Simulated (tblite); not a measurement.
C4H10F2Si2: geometry relaxation (part 1 of 4)

- system: C4H10F2Si2
- method: GFN2-xTB geometry optimisation, gas phase (tblite 0.8.0)

It belongs to a series of runs on one base structure; here: constitutional isomer.

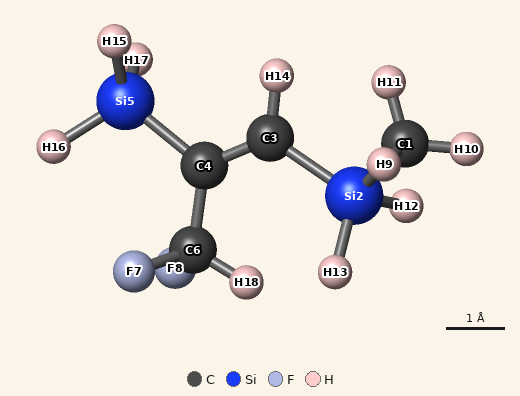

Fig. 1: The starting structure (ball-and-stick view, seen at a tilt; atoms are numbered from 1 in the order of the input).

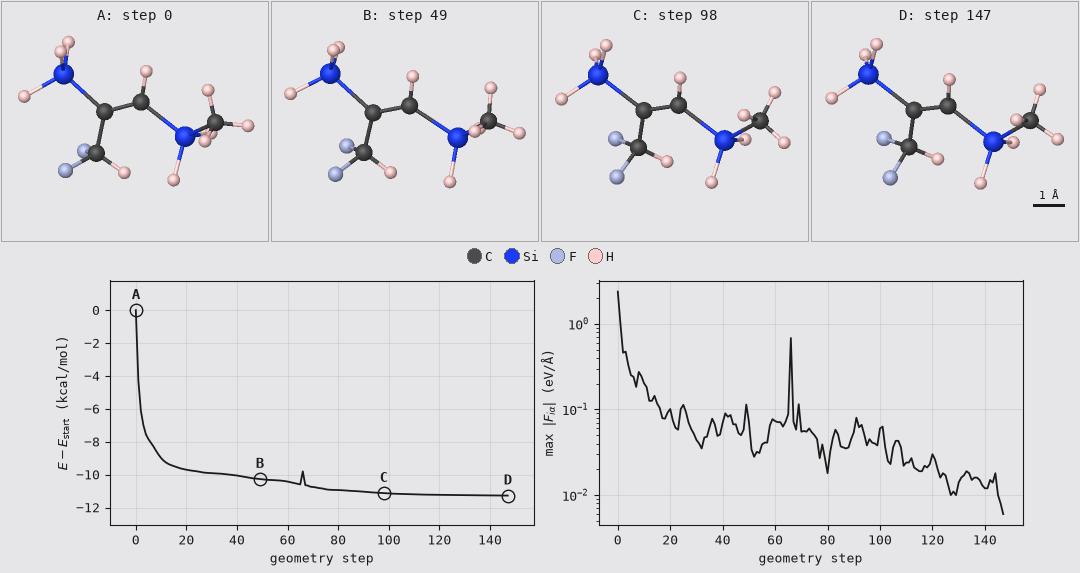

Fig. 2: Frames of the relaxation (ball-and-stick view, seen at a tilt) above the curves, on which the letters mark them (steps are counted from 0).

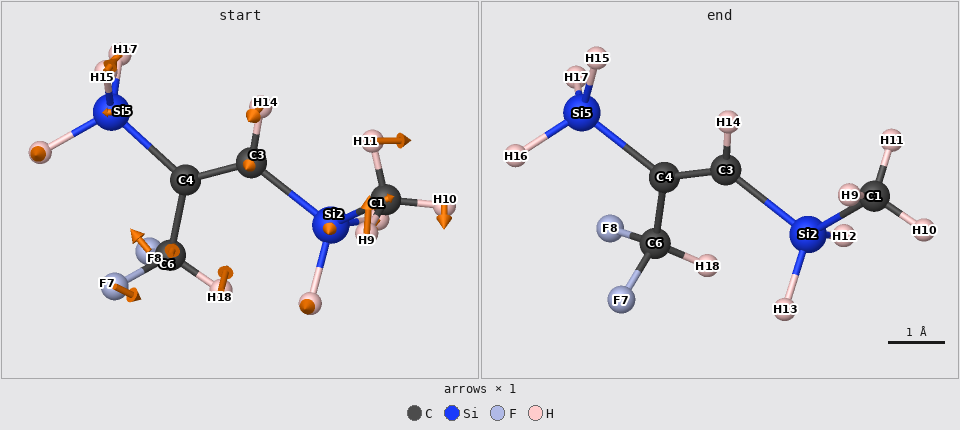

Fig. 3: Before (left) and after (right) the relaxation, at one scale (ball-and-stick view, seen at a tilt). The orange arrows give the displacements, at true length. H18 moves most after the best rigid fit: 0.85 Å. By element the largest moves are H 0.85 Å, F 0.68 Å, C 0.40 Å, Si 0.33 Å. Distances before and after: C4–Si5 1.818 → 1.897 Å, Si2–C3 1.826 → 1.892 Å, Si5–H16 1.487 → 1.461 Å, C1–H11 1.111 → 1.086 Å. Among the angles that change: C4–Si5–H15 114.1° → 106.5°, C3–C4–Si5 119.9° → 125.7°, H15–Si5–H16 105.4° → 111.0°. After 147 geometry steps the energy has fallen by 11.3 kcal/mol. Largest force component: 2.4 eV/Å at the start, 0.006 eV/Å at the end. (Atoms are counted from 1 in the order of the input.)

The input and output of the run follow.

## The input
```
{"job": {"kind": "relax", "xc": "GFN2-xTB", "basis": "xTB"}, "charge": 0, "multiplicity": 1}
C      3.054300     0.244700     0.195500
Si     1.538800    -0.808300    -0.205100
C      0.153600     0.365200    -0.401500
C     -1.098300     0.103300    -0.090500
Si    -2.377800     1.370600    -0.341700
C     -1.487400    -1.217400     0.488300
F     -2.035600    -0.979600     1.738200
F     -2.399700    -1.869400    -0.326900
H      3.151700     0.362900     1.295700
H      3.961400    -0.155600    -0.225000
H      2.866000     1.259200    -0.217000
H      1.799200    -1.611600    -1.396400
H      1.369400    -1.728400     0.936700
H      0.404700     1.344900    -0.828500
H     -1.985400     2.709900     0.098800
H     -3.549800     1.007600     0.497700
H     -2.751700     1.526000    -1.771900
H     -0.622200    -1.917500     0.541900
```

The first line tells a small driver script what to run in tblite; the rest is the geometry in Å.

Command:
```bash
OMP_NUM_THREADS=1 python <driver script> task.json out
```

## The program's output
```
step      E/eV     max force
  0    -722.01470    2.723
  1    -722.20028    1.073
  2    -722.28002    0.568
  3    -722.31805    0.510
  4    -722.34242    0.338
  5    -722.35494    0.251
  6    -722.36470    0.310
  7    -722.37435    0.228
  8    -722.38563    0.287
  9    -722.39580    0.258
 10    -722.40470    0.217
 11    -722.41162    0.200
 12    -722.41681    0.155
 13    -722.42065    0.134
 14    -722.42352    0.150
 15    -722.42596    0.120
 16    -722.42831    0.109
 17    -722.43053    0.086
 18    -722.43245    0.096
 19    -722.43406    0.096
 20    -722.43549    0.104
 21    -722.43676    0.088
 22    -722.43780    0.082
 23    -722.43863    0.066
 24    -722.43950    0.101
 25    -722.44064    0.113
 26    -722.44201    0.106
 27    -722.44311    0.078
 28    -722.44372    0.069
 29    -722.44408    0.053
 30    -722.44446    0.047
 31    -722.44491    0.055
 32    -722.44533    0.046
 33    -722.44570    0.051
 34    -722.44613    0.054
 35    -722.44677    0.084
 36    -722.44762    0.098
 37    -722.44847    0.076
 38    -722.44917    0.056
 39    -722.44986    0.064
 40    -722.45075    0.080
 41    -722.45196    0.111
 42    -722.45333    0.105
 43    -722.45466    0.091
 44    -722.45586    0.078
 45    -722.45692    0.074
 46    -722.45783    0.063
 47    -722.45856    0.060
 48    -722.45923    0.062
 49    -722.45978    0.121
 50    -722.46071    0.082
 51    -722.46159    0.037
 52    -722.46214    0.034
 53    -722.46233    0.041
 54    -722.46270    0.038
 55    -722.46304    0.040
 56    -722.46348    0.044
 57    -722.46397    0.051
 58    -722.46463    0.071
 59    -722.46552    0.078
 60    -722.46674    0.075
 61    -722.46829    0.081
 62    -722.46997    0.081
 63    -722.47144    0.091
 64    -722.47275    0.083
 65    -722.47418    0.091
 66    -722.43983    0.877
 67    -722.47620    0.083
 68    -722.47733    0.075
 69    -722.48024    0.151
 70    -722.48100    0.064
 71    -722.48179    0.063
 72    -722.48345    0.078
 73    -722.48437    0.062
 74    -722.48520    0.060
 75    -722.48699    0.056
 76    -722.48791    0.048
 77    -722.48840    0.032
 78    -722.48857    0.048
 79    -722.48870    0.035
 80    -722.48891    0.025
 81    -722.48930    0.037
 82    -722.48970    0.050
 83    -722.49017    0.059
 84    -722.49061    0.056
 85    -722.49116    0.045
 86    -722.49163    0.040
 87    -722.49200    0.048
 88    -722.49232    0.047
 89    -722.49274    0.045
 90    -722.49332    0.060
 91    -722.49400    0.088
 92    -722.49449    0.068
 93    -722.49507    0.073
 94    -722.49552    0.058
 95    -722.49601    0.045
 96    -722.49641    0.047
 97    -722.49681    0.050
 98    -722.49711    0.046
 99    -722.49742    0.044
100    -722.49783    0.065
101    -722.49834    0.065
102    -722.49874    0.042
103    -722.49896    0.026
104    -722.49910    0.032
105    -722.49927    0.041
106    -722.49955    0.044
107    -722.49991    0.045
108    -722.50020    0.039
109    -722.50038    0.029
110    -722.50053    0.031
111    -722.50070    0.028
112    -722.50087    0.027
113    -722.50100    0.025
114    -722.50110    0.024
115    -722.50116    0.020
116    -722.50126    0.021
117    -722.50136    0.022
118    -722.50144    0.027
119    -722.50153    0.029
120    -722.50163    0.032
121    -722.50176    0.028
122    -722.50189    0.021
123    -722.50197    0.019
124    -722.50203    0.022
125    -722.50210    0.020
126    -722.50217    0.016
127    -722.50222    0.012
128    -722.50225    0.011
129    -722.50228    0.013
130    -722.50233    0.016
131    -722.50241    0.020
132    -722.50254    0.023
133    -722.50267    0.022
134    -722.50279    0.024
135    -722.50287    0.018
136    -722.50295    0.018
137    -722.50304    0.019
138    -722.50312    0.017
139    -722.50319    0.017
140    -722.50324    0.016
141    -722.50330    0.016
142    -722.50337    0.019
143    -722.50344    0.018
144    -722.50349    0.023
145    -722.50353    0.016
146    -722.50357    0.010
147    -722.50358    0.007
```

## Trajectory as extended XYZ (Å, eV, eV/Å), 45 of the 148 frames kept, from step=0 to step=147
```
18
Properties=species:S:1:pos:R:3:forces:R:3 step=0 energy=-722.01470
C     3.0543    0.2447    0.1955   -0.5040   0.9780   0.4830
Si    1.5388   -0.8083   -0.2051    1.5350  -1.0860   0.4200
C     0.1536    0.3652   -0.4015    0.2810   0.7500  -0.5500
C    -1.0983    0.1033   -0.0905    0.1950  -0.7900   0.0880
Si   -2.3778    1.3706   -0.3417   -2.3710   1.3340  -0.1250
C    -1.4874   -1.2174    0.4883    0.0180  -0.1430  -0.1780
F    -2.0356   -0.9796    1.7382    0.1640  -0.7270  -0.9770
F    -2.3997   -1.8694   -0.3269    0.1700   0.5700   0.8620
H     3.1517    0.3629    1.2957    0.1670  -0.0890  -0.7950
H     3.9614   -0.1556   -0.2250    0.1590   0.0510   0.0900
H     2.8660    1.2592   -0.2170    0.4730  -0.5730   0.2470
H     1.7992   -1.6116   -1.3964   -0.1350  -0.0430  -0.1780
H     1.3694   -1.7284    0.9367    0.0690   0.0060  -0.0700
H     0.4047    1.3449   -0.8285   -0.2730  -0.3180   0.2150
H    -1.9854    2.7099    0.0988    0.2800  -0.0370   0.0480
H    -3.5498    1.0076    0.4977    0.2640   0.0510  -0.3310
H    -2.7517    1.5260   -1.7719    0.1540  -0.2300   0.3150
H    -0.6222   -1.9175    0.5419   -0.6470   0.2950   0.4350
18
Properties=species:S:1:pos:R:3:forces:R:3 step=3 energy=-722.31805
C     3.0518    0.2679    0.2040    0.1380  -0.0600  -0.0640
Si    1.5962   -0.8435   -0.1907   -0.0980   0.0040  -0.0980
C     0.1684    0.3615   -0.4164   -0.0930  -0.2130  -0.0140
C    -1.0997    0.1085   -0.1037    0.0630   0.3330  -0.2240
Si   -2.4600    1.4127   -0.3437    0.2350  -0.0250   0.0570
C    -1.4802   -1.2135    0.4748   -0.0030   0.2700  -0.1510
F    -2.0349   -1.0211    1.6990   -0.1600  -0.2080   0.1040
F    -2.4061   -1.8455   -0.2888   -0.3280   0.0300  -0.0160
H     3.1647    0.3633    1.2727    0.1790   0.0980   0.1820
H     3.9601   -0.1442   -0.2123    0.2030   0.0830   0.0630
H     2.8898    1.2502   -0.2110    0.1610   0.2470  -0.0710
H     1.7936   -1.6181   -1.4109   -0.0090  -0.0930  -0.1340
H     1.3751   -1.7359    0.9408    0.1180  -0.1870   0.1400
H     0.3921    1.3427   -0.8232   -0.0150  -0.0800   0.0330
H    -1.9680    2.7130    0.1035    0.1300   0.0560   0.0530
H    -3.5561    1.0062    0.4903   -0.4730  -0.1000   0.1620
H    -2.7484    1.5137   -1.7652   -0.1000  -0.0810  -0.1770
H    -0.6469   -1.9116    0.5692    0.0520  -0.0740   0.1560
18
Properties=species:S:1:pos:R:3:forces:R:3 step=7 energy=-722.37435
C     3.0698    0.2758    0.2035    0.0580   0.0210   0.0090
Si    1.6033   -0.8555   -0.1955    0.1780   0.0230   0.0560
C     0.1689    0.3444   -0.4284   -0.0870  -0.0340   0.0310
C    -1.1053    0.1253   -0.1195   -0.0470  -0.1690   0.1460
Si   -2.4731    1.4207   -0.3336   -0.1830  -0.0020  -0.0060
C    -1.4932   -1.1981    0.4630   -0.1320  -0.1030   0.0920
F    -2.0535   -1.0500    1.6973   -0.0540   0.1060  -0.0050
F    -2.4438   -1.8250   -0.2839   -0.0150   0.0910  -0.0590
H     3.1933    0.3782    1.2805    0.0400   0.0460  -0.1140
H     3.9925   -0.1287   -0.2002    0.0270   0.0610   0.0500
H     2.9232    1.2709   -0.2144    0.1060  -0.0950   0.0450
H     1.7904   -1.6314   -1.4299   -0.0100   0.0190   0.0550
H     1.3998   -1.7601    0.9527    0.1380   0.0220  -0.1200
H     0.3946    1.3287   -0.8201    0.0870  -0.0140  -0.0600
H    -1.9458    2.7186    0.1120   -0.0050  -0.1000  -0.0020
H    -3.6083    1.0000    0.4953    0.0730   0.0980  -0.1680
H    -2.7625    1.4977   -1.7770   -0.0430  -0.0450   0.1810
H    -0.6591   -1.9052    0.5864   -0.1310   0.0760  -0.1310
18
Properties=species:S:1:pos:R:3:forces:R:3 step=10 energy=-722.40470
C     3.0969    0.2831    0.2035    0.0350  -0.0290  -0.0300
Si    1.6217   -0.8532   -0.1959    0.1220   0.0790   0.0170
C     0.1559    0.3268   -0.4304    0.0770  -0.0790   0.1440
C    -1.1188    0.1149   -0.1067    0.0250   0.2020  -0.0090
Si   -2.4907    1.4161   -0.3233    0.0670   0.0020  -0.0330
C    -1.5300   -1.2005    0.4701    0.0610   0.1380  -0.0520
F    -2.0820   -1.0483    1.7055   -0.0940   0.0120  -0.0490
F    -2.4812   -1.7965   -0.2987   -0.0310   0.0000   0.0700
H     3.2237    0.3999    1.2766   -0.0300  -0.0110  -0.0040
H     4.0320   -0.1092   -0.1855   -0.0400  -0.0450  -0.0050
H     2.9662    1.2778   -0.2131   -0.0040  -0.0110  -0.0420
H     1.7879   -1.6379   -1.4333    0.0260   0.0880   0.0990
H     1.4465   -1.7771    0.9419    0.0790   0.0500  -0.0990
H     0.4120    1.3074   -0.8269   -0.1230  -0.1190   0.0030
H    -1.9311    2.7046    0.1184   -0.0670  -0.1270  -0.0130
H    -3.6453    1.0114    0.4739    0.0190   0.0600  -0.0470
H    -2.7853    1.4781   -1.7608   -0.0400  -0.0110   0.0770
H    -0.6870   -1.8911    0.5731   -0.0820  -0.1990  -0.0270
18
Properties=species:S:1:pos:R:3:forces:R:3 step=13 energy=-722.42065
C     3.1155    0.2872    0.2016    0.0310   0.0530   0.0050
Si    1.6439   -0.8437   -0.1933   -0.0700   0.0100   0.0110
C     0.1582    0.3124   -0.4148    0.0500   0.0570   0.0540
C    -1.1211    0.1230   -0.0975    0.0800  -0.1000   0.0160
Si   -2.4951    1.4130   -0.3212    0.0470  -0.0550  -0.0070
C    -1.5447   -1.1912    0.4703   -0.0010  -0.0530   0.0070
F    -2.1070   -1.0441    1.7024   -0.0100   0.0110  -0.0360
F    -2.5032   -1.7787   -0.2990   -0.0260   0.0570   0.0080
H     3.2358    0.4098    1.2736   -0.0190  -0.0110   0.0470
H     4.0503   -0.1061   -0.1796    0.0330  -0.0870  -0.0400
H     2.9887    1.2794   -0.2181   -0.0130   0.0450  -0.0740
H     1.7909   -1.6301   -1.4242    0.0650   0.0550  -0.0320
H     1.4816   -1.7804    0.9248    0.0350  -0.0240   0.0420
H     0.4081    1.2833   -0.8308   -0.0410   0.0190  -0.0020
H    -1.9307    2.6851    0.1214    0.0050   0.0840   0.0420
H    -3.6617    1.0252    0.4565   -0.0390   0.0050   0.0480
H    -2.8032    1.4665   -1.7456   -0.0440   0.0050  -0.1260
H    -0.7150   -1.9044    0.5618   -0.0820  -0.0710   0.0360
18
Properties=species:S:1:pos:R:3:forces:R:3 step=17 energy=-722.43053
C     3.1323    0.2962    0.1993   -0.0340  -0.0430  -0.0190
Si    1.6547   -0.8363   -0.1868    0.0430  -0.0170   0.0130
C     0.1669    0.3128   -0.3947   -0.0390  -0.0050  -0.0370
C    -1.1129    0.1122   -0.0892   -0.0570   0.0350  -0.0290
Si   -2.4922    1.4035   -0.3245   -0.0200   0.0370  -0.0290
C    -1.5561   -1.1965    0.4725   -0.0290  -0.0130   0.0030
F    -2.1260   -1.0384    1.6977    0.0070  -0.0070   0.0600
F    -2.5264   -1.7553   -0.3017   -0.0430   0.0130  -0.0520
H     3.2413    0.4162    1.2752    0.0310   0.0450  -0.0640
H     4.0627   -0.1181   -0.1804   -0.0520   0.0260   0.0300
H     3.0043    1.2853   -0.2346    0.0540  -0.0490   0.0080
H     1.8074   -1.6112   -1.4255    0.0430   0.0590  -0.0250
H     1.5120   -1.7874    0.9225   -0.0010  -0.0080   0.0330
H     0.3990    1.2768   -0.8334    0.0190   0.0660   0.0480
H    -1.9319    2.6836    0.1297   -0.0340  -0.0620  -0.0330
H    -3.6743    1.0364    0.4523    0.0790   0.0020  -0.0080
H    -2.8213    1.4592   -1.7540    0.0410  -0.0100   0.0490
H    -0.7481   -1.9325    0.5639   -0.0080  -0.0680   0.0520
18
Properties=species:S:1:pos:R:3:forces:R:3 step=20 energy=-722.43549
C     3.1370    0.2971    0.1961   -0.0040  -0.0130   0.0030
Si    1.6625   -0.8356   -0.1812   -0.1010   0.0140  -0.0220
C     0.1666    0.3139   -0.3895   -0.0150  -0.0400  -0.0180
C    -1.1144    0.1065   -0.0881    0.0040   0.0280  -0.0070
Si   -2.4936    1.4016   -0.3300    0.0470  -0.0350   0.0160
C    -1.5668   -1.2030    0.4743    0.0000   0.0540  -0.0200
F    -2.1345   -1.0370    1.7016    0.0040  -0.0260  -0.0220
F    -2.5449   -1.7392   -0.3092    0.0100  -0.0120   0.0410
H     3.2489    0.4266    1.2684    0.0240   0.0490   0.0170
H     4.0641   -0.1233   -0.1776    0.0290  -0.0190  -0.0050
H     3.0205    1.2828   -0.2443    0.0120  -0.0020  -0.0250
H     1.8240   -1.5917   -1.4316    0.0250   0.0430   0.0030
H     1.5284   -1.7929    0.9272   -0.0140   0.0240  -0.0190
H     0.3967    1.2831   -0.8266   -0.0040  -0.0460   0.0910
H    -1.9362    2.6776    0.1303   -0.0040  -0.0140  -0.0350
H    -3.6710    1.0419    0.4508    0.0160  -0.0240   0.0220
H    -2.8256    1.4537   -1.7554    0.0360  -0.0050  -0.0060
H    -0.7706   -1.9559    0.5733   -0.0650   0.0270  -0.0130
```

Time and hardware: the GFN2-xTB geometry optimisation behind this (18 atoms in its input) took 1.3 s (wall time) on one thread of Arm Neoverse V1, with a peak memory of 0.18 GiB. The host was shared with other jobs, which can slow a run.
